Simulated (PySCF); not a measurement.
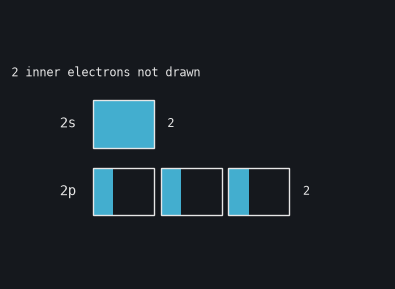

The outer shells of the nominal configuration: a box for each of the 2l + 1 orbitals, shaded by the share of the shell that is filled, with the electron count at the right.

Run report: B⁻, atomic calculation

- system: B⁻, configuration 1s2 2s2 2p2, multiplicity 3.
- method: unrestricted PBE, ANO-RCC-VTZP, spin-free X2C-1e, Gaussian nucleus (PySCF)

**The input**
```python
from pyscf import gto, scf, dft, mp, cc
import basis_set_exchange as bse
mol = gto.M(atom="B 0 0 0", charge=-1, spin=2, symmetry="D2h",
            basis=gto.basis.parse(bse.get_basis("ANO-RCC-VTZP", elements=["B"], fmt="nwchem")),
            nucmod="G")
mf = dft.UKS(mol, xc="PBE").sfx2c1e()
mf.irrep_nelec = {'Ag': (2, 2), 'B1u': (1, 0), 'B2u': (1, 0)}
mf.kernel()
```

The script is an equivalent of what the driver set up; the driver started from orbitals of its own, so the log can be shorter than this script's would be, and it computed the properties (radii, ⟨L²⟩, response) afterwards. It held the occupations shell by shell, which the script's counts by irreducible representation don't always enforce.

**The program's output (extracts)**
```
damping factor = 0
level_shift factor = 0
DIIS = <class 'pyscf.scf.diis.CDIIS'>
diis_start_cycle = 1
diis_space = 10
diis_damp = 0
SCF conv_tol = 1e-09
SCF conv_tol_grad = None
number electrons alpha = 4  beta = 2
XC functionals = PBE
    J. P. Perdew, K. Burke, and M. Ernzerhof.,  Phys. Rev. Lett. 77, 3865 (1996)
    J. P. Perdew, K. Burke, and M. Ernzerhof.,  Phys. Rev. Lett. 78, 1396 (1997)
    J. P. Perdew, K. Burke, and M. Ernzerhof.,  Phys. Rev. Lett. 77, 3865 (1996)
    J. P. Perdew, K. Burke, and M. Ernzerhof.,  Phys. Rev. Lett. 78, 1396 (1997)
cycle= 1 E= -24.6092287480015  delta_E= -0.00303  |g|= 0.0123  |ddm|= 0.0688
cycle= 2 E= -24.6093053057454  delta_E= -7.66e-05  |g|= 0.00933  |ddm|= 0.0331
cycle= 3 E= -24.6093908020176  delta_E= -8.55e-05  |g|= 0.00095  |ddm|= 0.0155
cycle= 4 E= -24.6093916458556  delta_E= -8.44e-07  |g|= 0.000123  |ddm|= 0.00135
cycle= 5 E= -24.6093916624672  delta_E= -1.66e-08  |g|= 2.33e-06  |ddm|= 0.00021
cycle= 6 E= -24.6093916624793  delta_E= -1.21e-11  |g|= 3.78e-07  |ddm|= 7.3e-06
converged SCF energy = -24.6093916624793  <S^2> = 2.0030863  2S+1 = 3.0020568
```

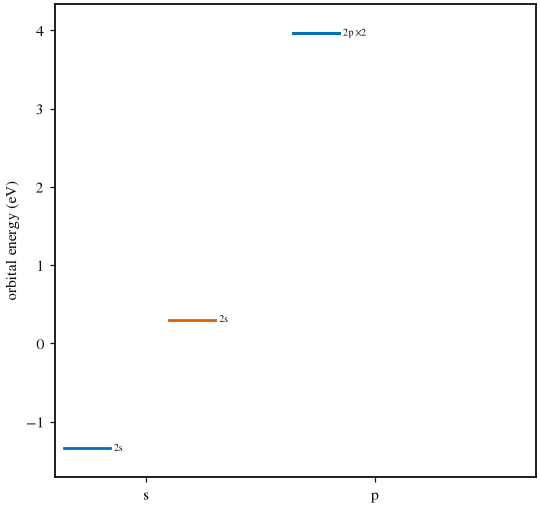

Orbital energies of the mean field, from the top down to −1.34 eV, by angular momentum, α spin at the left of each column and β at the right; ×n counts the orbitals under one label. The highest filled orbital is 2p α at 3.96 eV, the lowest empty one p α at 4.30 eV. A filled level above zero isn't a property of the atom (see the remarks).

**Results in brief**

- outcome: converged; a filled orbital lies above zero
- total energy: −24.609392 hartree
- ⟨S²⟩: 2.003
- ⟨L²⟩: 2.01
- SCF iterations: 6
- hardware: 1 CPU thread, shared host

**Remarks**

The highest filled orbital (2p, 3.96 eV) lies above zero. That is common for anions, where the functional's self-interaction leaves the outer electrons unbound; only the finite basis holds them, so such levels depend on it.
